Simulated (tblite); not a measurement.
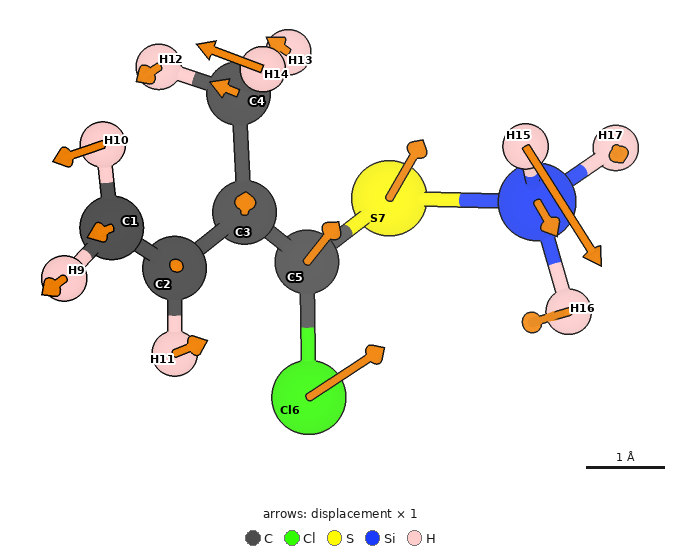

This is a relaxation of C$_{5}$H$_{9}$ClSSi. The starting structure is drawn; orange arrows show the displacements, at their true length. The two geometries are superimposed by the best rigid fit.

Style: ball-and-stick. Shown at a tilt.

The calculation used tblite 0.8.0, GFN2-xTB geometry optimisation, gas phase. 

> Describe the change and its energy.

Over 168 geometry steps the energy falls by 0.238 eV. The largest move after the best rigid fit is that of an H atom, 1.88 Å. By element the largest moves are H 1.88 Å, Cl 1.65 Å, S 1.32 Å, C 1.01 Å, Si 0.66 Å. Among the contacts that change: Cl–Si 3.857 → 3.022 Å, C–C 1.533 → 1.500 Å, H–Si 1.486 → 1.455 Å, C–C 1.469 → 1.450 Å. Among the angles between lasting bonds that change: S–Si–H 108.8° → 99.4°, H–Si–H 109.9° → 114.7°, C–C–C 114.3° → 118.1°. Among other motions, groups turn about C–S by about 80°. The run took 2.7 s on 1 thread of Arm Neoverse N1 (shared host).
